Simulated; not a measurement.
# Nudged elastic band of SiH$_{5}$ClO$_{2}$ (part 2 of 2)

SiH$_{5}$ClO$_{2}$; RKS PBE0/6-31G*. It belongs to a series of runs on one base structure; here: band between the two ends.

Geometry of the input (Å):
```
Si 0.2876  -0.1349  -0.1120
H  0.5017  -0.1857  1.3515
O  1.7304  0.0542  -0.8997
H  2.4374  -0.5561  -0.6593
H  -0.5492  0.9522  -0.6443
Cl -0.5234  -1.9823  -0.6584
O  -2.1914  -0.0662  1.2490
H  -2.8095  -0.1424  0.5095
H  -2.1745  -0.9579  1.6226
```

## Output, continued
```
NEB iter  42: max|band force component| = 6.987e-2 eV/Å  barrier→ = 0.6395 eV  barrier← = 1.4491 eV  Δτ_max = 0.0062 Å  (188 SCF iters)
the calculation of the forces begins
reference -24565.72520074 eV, -902.7737498806 hartree; 26, 26 occupied and 52, 52 virtual orbitals, 807 factors
807 factors; integrals over basis functions are off by at most 5.2e-4 eV
mean field -24564.27711223 eV, -902.7205336094 hartree, gradient 6.7e-6 eV, S^2 0.000000; 1 other end points of the search recorded, 0 dependent functions left out
the calculation of the forces begins
reference -24564.27713591 eV, -902.7205344795 hartree; 26, 26 occupied and 52, 52 virtual orbitals, 807 factors
NEB iter  43: max|band force component| = 2.453e-2 eV/Å  barrier→ = 0.6383 eV  barrier← = 1.4479 eV  Δτ_max = 0.0000 Å  (384 SCF iters)
```

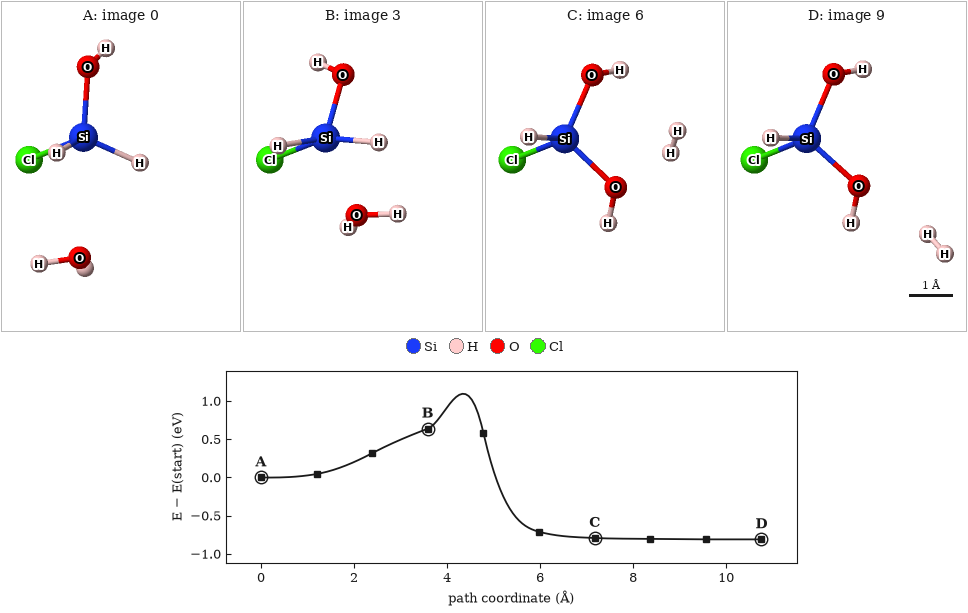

Fig. 1: Images of the last band (counted from 0; ball-and-stick, seen at a tilt) above the energy along the path; the line is a cubic interpolation that uses the forces. The highest image is number 3, 0.638 eV above the start and 1.448 eV above the end; the end lies 0.810 eV below the start. The path is 10.76 Å long. The band converged in 43 iterations.

```
Total energy: -24564.27713591 eV, -902.7205344795 hartree
Atom 0 at    -0.045493     0.159675    -0.007399 Å, force     0.073722     0.065340     0.053949 eV/Å
Atom 1 at     0.114119     0.768521     1.365802 Å, force     0.064866     0.023846    -0.101567 eV/Å
Atom 2 at     1.469154    -0.521273    -0.005257 Å, force     0.035463    -0.006128    -0.050503 eV/Å
Atom 3 at     1.615003    -1.111954    -0.756979 Å, force     0.033806     0.004916    -0.025913 eV/Å
Atom 4 at    -0.404409     1.312207    -0.864953 Å, force     0.009806     0.014976    -0.035678 eV/Å
Atom 5 at    -0.841691    -1.339034    -1.482560 Å, force    -0.002156     0.001384     0.081112 eV/Å
Atom 6 at    -1.696210    -0.471709     0.956217 Å, force    -0.019840     0.030424     0.044018 eV/Å
Atom 7 at    -2.029237    -1.336642     0.652629 Å, force    -0.003610     0.019325     0.035931 eV/Å
Atom 8 at    -1.472037    -0.478891     1.901398 Å, force    -0.192058    -0.154084    -0.001350 eV/Å
Dipole moment:    -0.411129    -0.209375     0.685028 e Å
this run last wrote the band of iteration 43 to [file]
```

## The last band as extended XYZ (Å, eV, eV/Å)
```
9
Properties=species:S:1:pos:R:3:forces:R:3 image=0 energy=-24564.91545
Si    0.2876   -0.1349   -0.1120    0.0006   0.0016   0.0010
H     0.5017   -0.1857    1.3515   -0.0015  -0.0008  -0.0018
O     1.7304    0.0542   -0.8997    0.0004  -0.0010   0.0006
H     2.4374   -0.5561   -0.6593   -0.0019   0.0013  -0.0007
H    -0.5492    0.9522   -0.6443    0.0019   0.0004  -0.0011
Cl   -0.5234   -1.9823   -0.6584    0.0003  -0.0007   0.0011
O    -2.1914   -0.0662    1.2490   -0.0125  -0.0219  -0.0067
H    -2.8095   -0.1424    0.5095    0.0136   0.0025   0.0152
H    -2.1745   -0.9579    1.6226   -0.0009   0.0186  -0.0076
9
Properties=species:S:1:pos:R:3:forces:R:3 image=1 energy=-24564.87073
Si    0.2764   -0.0266   -0.1584    0.0220  -0.0235   0.0151
H     0.2965   -0.1753    1.3145    0.0295  -0.0621  -0.0018
O     1.8197    0.0174   -0.7491   -0.0137   0.0293  -0.0702
H     2.3218   -0.8029   -0.6783    0.0465   0.0277   0.0234
H    -0.3795    1.1885   -0.6684   -0.0247  -0.0177   0.0216
Cl   -0.6259   -1.7327   -0.9634    0.0115  -0.0217   0.0216
O    -2.3304   -0.1160    1.1054   -0.0180   0.0340  -0.0034
H    -2.5976   -0.8923    0.5945   -0.0295   0.0307  -0.0115
H    -2.0718   -0.4790    1.9621   -0.0236   0.0032   0.0052
9
Properties=species:S:1:pos:R:3:forces:R:3 image=2 energy=-24564.59875
Si    0.2040    0.1142   -0.1330    0.0739  -0.0175  -0.0359
H     0.0668    0.3685    1.3132    0.0014  -0.1366  -0.0182
O     1.7978   -0.3163   -0.2329    0.1171   0.0710  -0.0836
H     1.9976   -0.9379   -0.9423    0.1204   0.0701  -0.0920
H    -0.2191    1.2934   -0.9242    0.0488  -0.0030  -0.0125
Cl   -0.7200   -1.4881   -1.1407    0.0271  -0.0525   0.1078
O    -2.2380   -0.3332    1.1231   -0.1738   0.0462   0.0637
H    -2.3588   -1.2043    0.7205   -0.1102   0.0426   0.0321
H    -1.8212   -0.5154    1.9750   -0.1047  -0.0202   0.0385
9
Properties=species:S:1:pos:R:3:forces:R:3 image=3 energy=-24564.27711
Si   -0.0455    0.1597   -0.0074    0.0737   0.0653   0.0539
H     0.1141    0.7685    1.3658    0.0649   0.0238  -0.1016
O     1.4692   -0.5213   -0.0053    0.0355  -0.0061  -0.0505
H     1.6150   -1.1120   -0.7570    0.0338   0.0049  -0.0259
H    -0.4044    1.3122   -0.8650    0.0098   0.0150  -0.0357
Cl   -0.8417   -1.3390   -1.4826   -0.0022   0.0014   0.0811
O    -1.6962   -0.4717    0.9562   -0.0198   0.0304   0.0440
H    -2.0292   -1.3366    0.6526   -0.0036   0.0193   0.0359
H    -1.4720   -0.4789    1.9014   -0.1921  -0.1541  -0.0014
9
Properties=species:S:1:pos:R:3:forces:R:3 image=4 energy=-24564.33004
Si   -0.3110   -0.0831   -0.1592   -0.7519  -0.6891  -0.4548
H    -0.0753    0.5590    1.7630   -0.6561  -0.4281   1.0213
O     1.2809   -0.5310    0.0270   -0.5076   0.0384   0.2266
H     1.5576   -1.0799   -0.7270   -0.0518   0.0690   0.2978
H    -0.4226    1.3112   -0.6471   -0.0658  -0.1192   0.4196
Cl   -0.8724   -1.2969   -1.7675    0.0714  -0.0937  -0.7180
O    -1.6332   -0.5803    0.8114    0.1321  -0.2778  -0.4787
H    -2.0905   -1.3772    0.5214   -0.1537  -0.1407  -0.3627
H    -0.7243    0.0590    1.9369    1.9835   1.6411   0.0489
9
Properties=species:S:1:pos:R:3:forces:R:3 image=5 energy=-24565.62580
Si   -0.4558   -0.1946   -0.4706   -0.0354  -0.0197  -0.0722
H     0.1260    0.6905    2.3848    0.0371   0.0418   0.1158
O     1.0070   -0.7469    0.0416   -0.0570  -0.0362   0.0079
H     1.5331   -1.2154   -0.6172   -0.0007  -0.0154   0.0182
H    -0.4721    1.2702   -0.5948   -0.0269  -0.0151  -0.0051
Cl   -0.7879   -1.0624   -2.3236    0.0186   0.0271  -0.1032
O    -1.7083   -0.5927    0.5102   -0.0006  -0.0154  -0.0591
H    -2.0036   -1.5107    0.4988    0.0241  -0.0347   0.0228
H    -0.5291    0.3428    2.3298    0.0409   0.0676   0.0748
9
Properties=species:S:1:pos:R:3:forces:R:3 image=6 energy=-24565.70731
Si   -0.3752   -0.1978   -0.6683    0.0008  -0.0041   0.0011
H    -0.1062    0.7234    2.9951   -0.0044   0.0084   0.0152
O     1.1996   -0.4447   -0.3042    0.0069   0.0120  -0.0224
H     1.4752   -1.3553   -0.1437   -0.0042  -0.0092   0.0171
H    -0.5590    1.2601   -0.7275   -0.0002  -0.0005   0.0011
Cl   -0.8623   -0.9703   -2.5280   -0.0100  -0.0028  -0.0063
O    -1.3402   -0.9561    0.4297    0.0142  -0.0104  -0.0129
H    -2.1396   -1.3749    0.0901   -0.0057   0.0067  -0.0056
H    -0.5831    0.2965    2.6157    0.0027   0.0000   0.0127
9
Properties=species:S:1:pos:R:3:forces:R:3 image=7 energy=-24565.71892
Si   -0.3277   -0.1578   -0.8719    0.0005  -0.0013  -0.0022
H    -0.3826    0.2906    3.4421   -0.0035  -0.0008   0.0041
O     1.2197   -0.1734   -0.3440    0.0001   0.0035   0.0006
H     1.4970   -0.9483    0.1602    0.0007  -0.0014  -0.0029
H    -0.5957    1.2134   -1.3325   -0.0005  -0.0002  -0.0046
Cl   -0.6170   -1.4216   -2.4868   -0.0001  -0.0019   0.0002
O    -1.3225   -0.6825    0.3310    0.0032   0.0011   0.0002
H    -2.0867   -1.2078    0.0661   -0.0012   0.0035   0.0023
H    -0.6753    0.0684    2.7947    0.0007  -0.0024   0.0024
9
Properties=species:S:1:pos:R:3:forces:R:3 image=8 energy=-24565.72517
Si   -0.1928   -0.1655   -0.9754   -0.0001   0.0001  -0.0003
H    -1.1242    0.1083    3.7085   -0.0009  -0.0006   0.0005
O     1.4063   -0.1382   -0.6361    0.0010   0.0004  -0.0007
H     1.7445   -0.8522   -0.0816   -0.0003   0.0000  -0.0003
H    -0.5043    1.1263   -1.6066    0.0001  -0.0001  -0.0007
Cl   -0.6791   -1.6528   -2.3318   -0.0004  -0.0004   0.0004
O    -1.0410   -0.4766    0.4017    0.0007   0.0001  -0.0002
H    -1.8460   -0.9995    0.3088    0.0003   0.0008   0.0009
H    -1.0541    0.0310    2.9713   -0.0004  -0.0002   0.0004
9
Properties=species:S:1:pos:R:3:forces:R:3 image=9 energy=-24565.72496
Si   -0.1007   -0.1884   -0.8812   -0.0161   0.0016   0.0117
H    -1.7119    0.3846    3.5547    0.0090  -0.0055  -0.0165
O     1.5326   -0.2027   -0.8129    0.0108  -0.0073   0.0025
H     1.9473   -1.0010   -0.4626   -0.0101   0.0085  -0.0026
H    -0.4892    1.1898   -1.2206    0.0040  -0.0058   0.0026
Cl   -0.8325   -1.4221   -2.3749    0.0016  -0.0019   0.0032
O    -0.7142   -0.7427    0.5440    0.0114   0.0067  -0.0145
H    -1.5416   -1.2362    0.4988   -0.0021  -0.0013  -0.0031
H    -1.3806    0.1996    2.9136   -0.0085   0.0050   0.0167
```

## Results in brief

- outcome: converged
- highest image above the start: 0.638 eV
- highest image above the end: 1.448 eV
- hardware: 1 thread of Arm Neoverse V1, 24 GiB of memory available, shared host
- wall time: 20 min
- peak memory: 0.17 GiB

Whether the highest image is a saddle point, and of what order, was not checked.
